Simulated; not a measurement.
# CH5FNSi (doublet): what the fields show

Input file:

```
crystal:
  periodic: [false, false, false]
  atoms:
    - symbol: C
      position_ang: [3.734556, -0.540310, 1.566656]
    - symbol: F
      position_ang: [1.099109, -1.109771, 0.757371]
    - symbol: "N"
      position_ang: [1.475770, 0.720955, 2.907757]
    - symbol: Si
      position_ang: [2.014959, 0.120868, 1.376520]
    - symbol: H
      position_ang: [4.447761, -0.134387, 2.303556]
    - symbol: H
      position_ang: [4.140305, -1.328307, 0.910006]
    - symbol: H
      position_ang: [1.870815, 1.239897, 0.393035]
    - symbol: H
      position_ang: [1.585127, 0.142847, 3.746059]
    - symbol: H
      position_ang: [0.615208, 1.273397, 2.962524]
basis:
  gaussian:
    orbitals: def2-TZVPD
magnetization:
  spin_polarized: true
  initial_magnetization: 1
hamiltonian:
  xc: pbe0
output:
  forces: true
  orbitals: {seedname: orbitals}
```

Run with:

```sh
dft run input.yaml --threads 2 --pin off --max-ram 4350MiB --events-out events.jsonl --progress --plain --runs-dir runs
```

Geometry: BLYP-D3(BJ)/def2-SVP.

All numbers below come from isolated molecule in a Gaussian basis; Kohn-Sham density functional theory, functional PBE0.

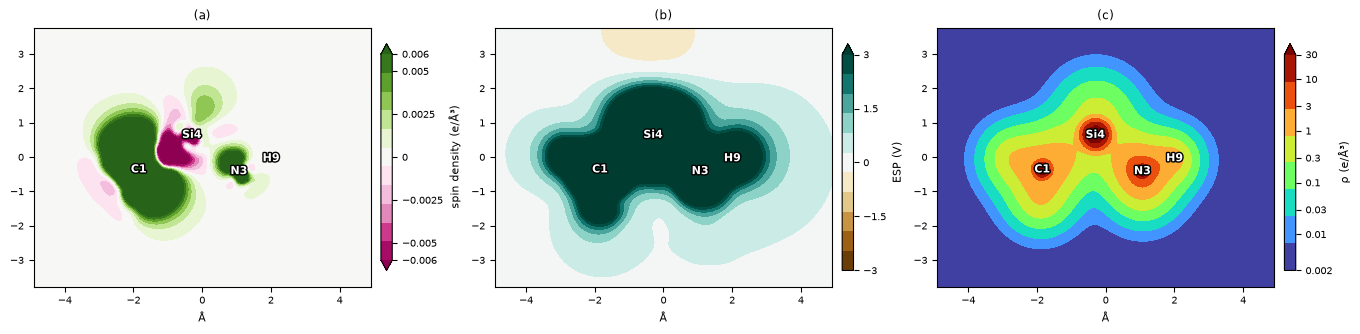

Figure 1. (a) spin density; (b) molecular electrostatic potential; (c) total electron density on the plane of atoms C1, Si4 and N3.

Interpret the plot.

- The section cuts through C, N, Si and H sites.
- Si–N (1.73 Å): the density is about 1.1 e/Å³ at the midpoint.
- C–Si (1.85 Å): ρ at the midpoint is about 1 e/Å³.
- N–H (1.02 Å): the density is about 2.8 e/Å³ at the midpoint.
- The unpaired spin (1 electron) lies mostly on C1 (about 0.8) and Si4 (about 0.1), in electrons by Hirshfeld's partition.
- In this plane, outside the dense part of the molecule, the potential is most negative (−0.4 V) near F2, which lies off the plane.

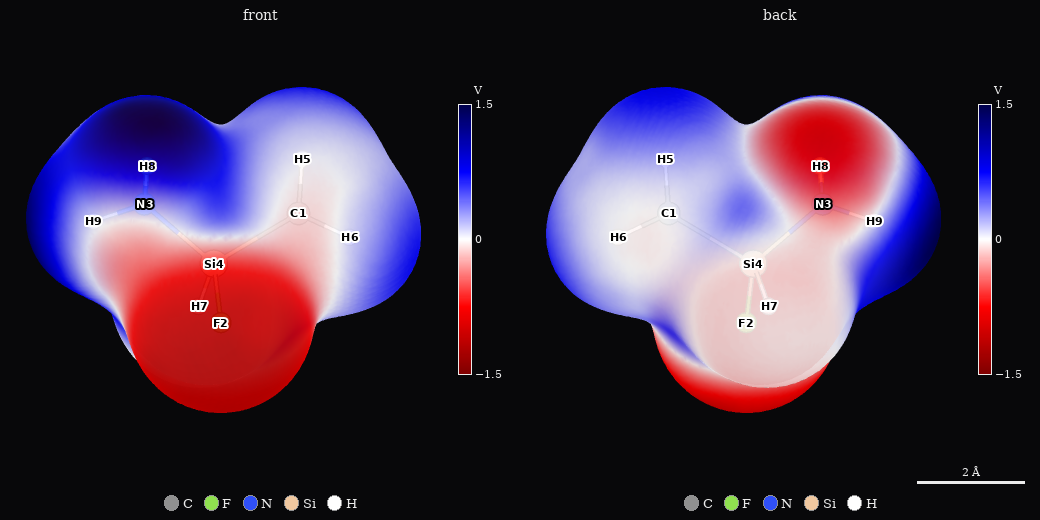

Figure 2. The electrostatic potential painted on the density surface at 0.001 e/bohr³, seen from the front and from behind; red is negative and blue positive.

Describe the electrostatic potential map.

The most negative region (about −1.2 V) lies over F2, the most positive (about +1.5 V) over H8 and H9.

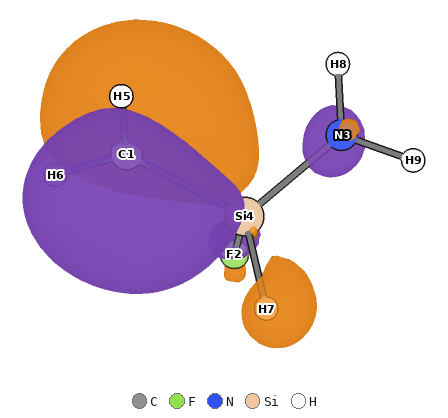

Figure 3. The LUMO (β) at ±0.1 Å⁻³ᐟ² (orange and purple are the two phases), seen at an oblique angle.

Describe this orbital and give its energy.

Its weight (Hirshfeld) is mainly on C1 (about 60 %), Si4 (about 20 %), H5 (about 5 %) and H6 (about 5 %). Its energy is −2.61 eV.

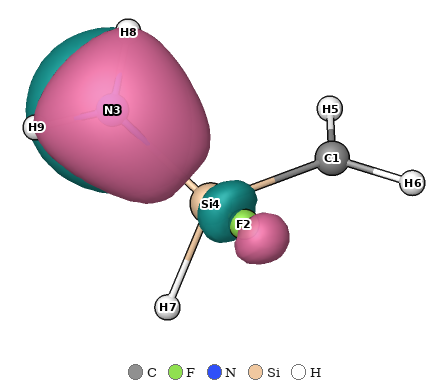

Figure 4. One frontier orbital at ±0.15 Å⁻³ᐟ² (teal and pink are the two phases), seen at a tilt.

Which orbital is it: HOMO (β) or LUMO (β)?

The HOMO (β), at −8.06 eV. By Hirshfeld shares it lies mainly on N3 (about 70 %); largely a lone pair of N3.

The run behind this (9 atoms in its input) needed 4.2 s of wall time on 2 threads of Intel Xeon 6975P-C (Granite Rapids). The host was shared, and the program was a development build.
